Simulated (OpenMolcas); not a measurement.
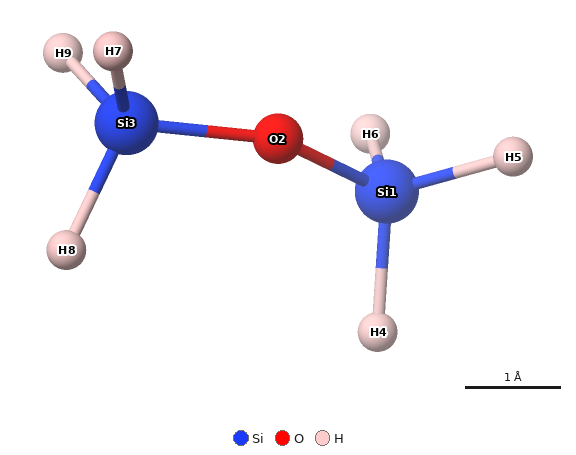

Fig. 1: The input geometry (ball-and-stick view, seen at a tilt; atoms are numbered from 1 in the order of the input). Bond lengths as drawn: H–Si 1.48 to 1.49 Å and O–Si 1.63 Å.

Excited-state calculation, with input and output: Si$_{2}$H$_{6}$O (part 1 of 3)

Si$_{2}$H$_{6}$O, computed with CASPT2/ANO-S-VDZP (OpenMolcas 26.06).

The geometry comes from this level: PBE0-D4/def2-TZVP.

Input file:
```
>>> EXPORT MOLCAS_PRINT=2
&GATEWAY
XBAS
Si.ANO-S-VDZP
O.ANO-S-VDZP
H.ANO-S-VDZP
End of Basis
ZMAT
Si1
O2 1 1.633832
Si3 2 1.633825 1 147.20398
H4 1 1.486506 2 110.17129 3 -62.13544
H5 1 1.482573 4 109.61905 2 119.02728
H6 1 1.486608 5 109.63374 4 -119.57661
H7 3 1.482573 2 108.25491 1 -177.9811
H8 3 1.486499 7 109.61973 2 120.20271
H9 3 1.486625 7 109.63335 8 119.57622
End of ZMAT
RICD
&SEWARD
&RASSCF
FILEORB=$CurrDir/step2.RasOrb
SPIN=1
NACTEL=2 0 0
INACTIVE=20
RAS2=2
CIROOT=2 2 1
ORBLISTING=Nothing
&CASPT2
XMULTISTATE=all
DWMS=50
DWTYPE=1
IPEA=0
IMAGINARY=0.2
&RASSI
NROFJOBIPHS=1 all
IPHNAMES
JOBMIX
EJOB
```

Run on 1 thread of Arm Neoverse V2, 24 GiB of memory available, shared host.

Command:
```bash
export MOLCAS_MEM=1860
pymolcas step11.inp > step11.log
```

Log:
```
--- Start Module: gateway ---

                                              &GATEWAY

                       available to each process: 1.9 GB of memory, 1 thread

++    Symmetry information:
      ---------------------

                    Character Table for C1

                             E
                    a        1  x, y, xy, Rz, z, xz, Ry, yz, Rx, I
--

++    Basis set information:
      ----------------------

      Basis set label: SI.ANO-S...4S3P1D.

      Electronic valence basis set:
      ------------------
      Associated Effective Charge  14.000000 au
      Associated Actual Charge     14.000000 au
      Nuclear Model: Point charge

      Shell  nPrim  nBasis  Cartesian Spherical Contaminant
         s      13       4        X
         p      10       3        X
         d       4       1                 X

      Basis set label: O.ANO-S...3S2P1D.

      Electronic valence basis set:
      ------------------
      Associated Effective Charge   8.000000 au
      Associated Actual Charge      8.000000 au
      Nuclear Model: Point charge

      Shell  nPrim  nBasis  Cartesian Spherical Contaminant
         s      10       3        X
         p       6       2        X
         d       3       1                 X

      Basis set label: SI.ANO-S...4S3P1D.

      Electronic valence basis set:
      ------------------
      Associated Effective Charge  14.000000 au
      Associated Actual Charge     14.000000 au
      Nuclear Model: Point charge

      Shell  nPrim  nBasis  Cartesian Spherical Contaminant
         s      13       4        X
         p      10       3        X
         d       4       1                 X

      Basis set label: H.ANO-S...2S1P.

      Electronic valence basis set:
      ------------------
      Associated Effective Charge   1.000000 au
      Associated Actual Charge      1.000000 au
      Nuclear Model: Point charge

      Shell  nPrim  nBasis  Cartesian Spherical Contaminant
         s       7       2        X
         p       3       1        X
--

++    Molecular structure info:
      -------------------------

                    ************************************************
                    **** Cartesian Coordinates / bohr, angstrom ****
                    ************************************************

     Center  Label                x              y              z                     x              y              z
        1      SI1              0.000000       0.000000       0.000000              0.000000       0.000000       0.000000
        2      O2               0.000000       0.000000       3.087495              0.000000       0.000000       1.633832
        3      SI3              1.672334       0.000000       5.682845              0.884961       0.000000       3.007232
        4      H4               1.232394       2.331073      -0.968652              0.652155       1.233551      -0.512589
        5      H5              -2.659051      -0.092487      -0.877598             -1.407109      -0.048942      -0.464405
        6      H6               1.392290      -2.239295      -0.969098              0.736768      -1.184984      -0.512825
        7      H7              -0.087481      -0.093733       7.860813             -0.046293      -0.049601       4.159763
        8      H8               3.232061       2.331622       5.830139              1.710333       1.233841       3.085177
        9      H9               3.368505      -2.238673       5.742784              1.782536      -1.184655       3.038951

                    ***************************************
                    *    InterNuclear Distances / bohr    *
                    ***************************************

               1 SI1           2 O2            3 SI3           4 H4            5 H5            6 H6
    1 SI1      0.000000
    2 O2       3.087495        0.000000
    3 SI3      5.923802        3.087482        0.000000
    4 H4       2.809089        4.837874        7.061860        0.000000
    5 H5       2.801657        4.775046        7.861861        4.585332        0.000000
    6 H6       2.809282        4.838271        7.024331        4.573164        4.585904        0.000000
    7 H7       7.861859        4.775040        2.801657        9.251012        9.108941        9.206547
    8 H8       7.062097        4.837849        2.809076        7.086765        9.250689        8.396885
    9 H9       7.024105        4.838289        2.809314        8.395769        9.206900        6.996770

               7 H7            8 H8            9 H9
    7 H7       0.000000
    8 H8       4.585341        0.000000
    9 H9       4.585920        4.573166        0.000000

                    *******************************************
                    *    InterNuclear Distances / angstrom    *
                    *******************************************

               1 SI1           2 O2            3 SI3           4 H4            5 H5            6 H6
    1 SI1      0.000000
    2 O2       1.633832        0.000000
    3 SI3      3.134741        1.633825        0.000000
    4 H4       1.486506        2.560093        3.736975        0.000000
    5 H5       1.482573        2.526846        4.160318        2.426453        0.000000
    6 H6       1.486608        2.560303        3.717116        2.420014        2.426756        0.000000
    7 H7       4.160317        2.526842        1.482573        4.895425        4.820244        4.871895
    8 H8       3.737101        2.560079        1.486499        3.750155        4.895254        4.443440
    9 H9       3.716996        2.560312        1.486625        4.442849        4.872082        3.702531

               7 H7            8 H8            9 H9
    7 H7       0.000000
    8 H8       2.426458        0.000000
    9 H9       2.426764        2.420015        0.000000

                    **************************************
                    *    Valence Bond Angles / degree    *
                    **************************************
                          Atom centers                 Phi
                      4 H4       1 SI1      5 H5       109.62
                      4 H4       1 SI1      6 H6       108.97
                      5 H5       1 SI1      6 H6       109.63
                      7 H7       3 SI3      8 H8       109.62
                      7 H7       3 SI3      9 H9       109.63
                      8 H8       3 SI3      9 H9       108.97
--

            Nuclear Potential Energy            159.41902394 au

--- Stop Module: gateway /rc=_RC_ALL_IS_WELL_ ---

--- Start Module: seward ---

                                              &SEWARD

                       available to each process: 1.9 GB of memory, 1 thread

               SEWARD will generate:
                  Multipole Moment integrals up to order  2
                  Kinetic Energy integrals
                  Nuclear Attraction integrals (point charge)
                  One-Electron Hamiltonian integrals
                  Velocity integrals
                  Orbital angular momentum around (  0.6836  -0.0000   2.8863 )
                  Velocity quadrupole around (  0.6836  -0.0000   2.8863 )
                  RI decomposed two-electron repulsion integrals stored Cholesky style
                   - acCD auxiliary basis
                   - CD Threshold:   1.00E-04

                   Integrals are discarded if absolute value <: 1.00E-14
                   Integral cutoff threshold is set to       <: 1.00E-16

            Nuclear Potential Energy            159.41902394 au

      Basis set specifications :
      Symmetry species         a
      Basis functions           80

--- Stop Module: seward /rc=_RC_ALL_IS_WELL_ ---
--- Module seward spent 1 second ---

--- Start Module: rasscf ---

                                              &RASSCF

                       available to each process: 1.9 GB of memory, 1 thread

      Header of the ONEINT file:
      --------------------------

      OrdInt status: non-squared

      Cartesian coordinates in angstrom:
      -----------------------------------------------------
      No.  Label        X            Y            Z
      -----------------------------------------------------
       1   SI1        0.00000000   0.00000000   0.00000000
       2   O2         0.00000000   0.00000000   1.63383200
       3   SI3        0.88496102   0.00000000   3.00723221
       4   H4         0.65215481   1.23355056  -0.51258873
       5   H5        -1.40710896  -0.04894180  -0.46440475
       6   H6         0.73676808  -1.18498392  -0.51282479
       7   H7        -0.04629320  -0.04960120   4.15976333
       8   H8         1.71033313   1.23384147   3.08517692
       9   H9         1.78253606  -1.18465475   3.03895063
      -----------------------------------------------------
      Nuclear repulsion energy =  159.41902394

++    Wave function specifications:
      -----------------------------

      Number of closed shell electrons          40
      Number of electrons in active shells       2
      Max number of holes in RAS1 space          0
      Max nr of electrons in RAS3 space          0
      Number of inactive orbitals               20
      Number of active orbitals                  2
      Number of secondary orbitals              58
      Spin quantum number                      0.0
      State symmetry                             1
--

++    Orbital specifications:
      -----------------------

      Symmetry species                           1
                                                 a
      Frozen orbitals                            0
      Inactive orbitals                         20
      Active orbitals                            2
      RAS1 orbitals                              0
      RAS2 orbitals                              2
      RAS3 orbitals                              0
      Secondary orbitals                        58
      Deleted orbitals                           0
      Number of basis functions                 80
--

++    CI expansion specifications:
      ----------------------------

      Number of CSFs                             3
      Number of spin combinations                3
      Number of determinants                     4
      Number of root(s) required                 2
      Root chosen for geometry opt.              2
      CI roots used                              1     2
      weights                                0.500 0.500
      highest root included in the CI            2
      max. size of the explicit Hamiltonian      3
--

++    Optimization specifications:
      ----------------------------

      RASSCF algorithm: LK RI/DF
      Maximum number of macro iterations       200
      Maximum number of SX iterations          100
      Threshold for RASSCF energy            1.000E-08
      Threshold for max MO rotation          1.000E-01
      Threshold for max BLB element          1.000E-04
      Level shift parameter                  5.000E-01
      Make Quasi-Newton update
--

      The MO-coefficients are taken from the file:
      step2.RasOrb
      Title: RASSCF average (pseudo-natural) orbitals

      Total molecular charge    0.00

      ************************************************************************************************************************
      *                                            Wave function control section                                             *
      ************************************************************************************************************************

                                         RASSCF iterations: Energy and convergence statistics
                                         ----------------------------------------------------

          iter iter root      energy       change     param      element    value   shift minimum  type update hh:mm:ss
 Nr of preliminary CI iterations:   1
        1   1    3    0  -656.15040468    0.00E+00  -2.23E-05   20  21 1 -5.59E-06   0.22   0.00    SX    NO    0:00:00
        2   1    3    0  -656.15040468   -7.88E-10  -2.20E-05   20  21 1 -5.52E-06   0.22   0.00    SX    NO    0:00:00
        3   1    3    0  -656.15040468   -5.84E-10  -2.18E-05   20  21 1 -5.44E-06   0.22   0.00    SX    NO    0:00:00
        4   1    3    0  -656.15040468   -5.01E-10  -2.15E-05   20  21 1 -5.37E-06   0.22   0.00    SX    NO    0:00:00
      Convergence after  4 iterations
        5   1    3    0  -656.15040468   -4.48E-10  -2.15E-05   20  21 1 -5.30E-06   0.22   0.00    SX    NO    0:00:00

      ************************************************************************************************************************
                                                      Wave function printout:
                       occupation of active orbitals, and spin coupling of open shells (u,d: Spin up or down)
      ************************************************************************************************************************

      Note: transformation to natural orbitals
      has been made, which may change the order of the CSFs.

      printout of CI-coefficients larger than  0.05 for root  1
      energy=    -656.308026
      conf/sym  11     Coeff  Weight
             1  20   0.99998 0.99995

      printout of CI-coefficients larger than  0.05 for root  2
      energy=    -655.992783
      conf/sym  11     Coeff  Weight
             2  ud   1.00000 1.00000

      Natural orbitals and occupation numbers for root  1
      sym 1:   1.999907   0.000093

      Natural orbitals and occupation numbers for root  2
      sym 1:   1.000305   0.999695

      ************************************************************************************************************************
      *                                                    Final results                                                     *
      ************************************************************************************************************************
```

Cost: the OpenMolcas run behind this (9 atoms in its input) took 5.4 s of wall time on one thread of Arm Neoverse V2. The machine was shared with other jobs, which can slow a run.
